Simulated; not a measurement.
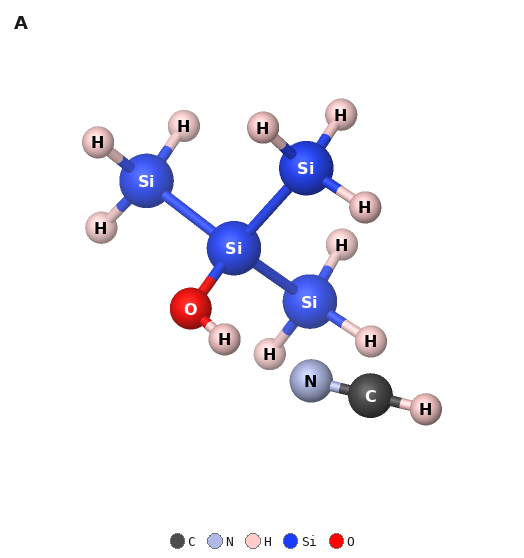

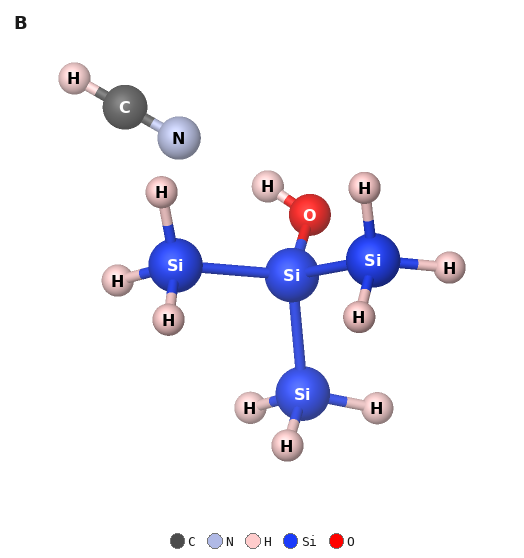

2 stationary structures of one formula. Geometries: PBE-D4/def2-SVP. Electronic energies: PBE-D4/def2-SVP, without zero-point energy. No frequency run is at hand to confirm each as a minimum.

Which structure is the most stable?

Answer. A is lowest; B lies 0.4 kcal/mol above it.

Timing: of two timed runs behind this, the shorter needed 8.5 s of wall time and the longer 60 s, on one NVIDIA H100 GPU, with 4 to 6 threads (processor not recorded). Some shared GPUs; development build.
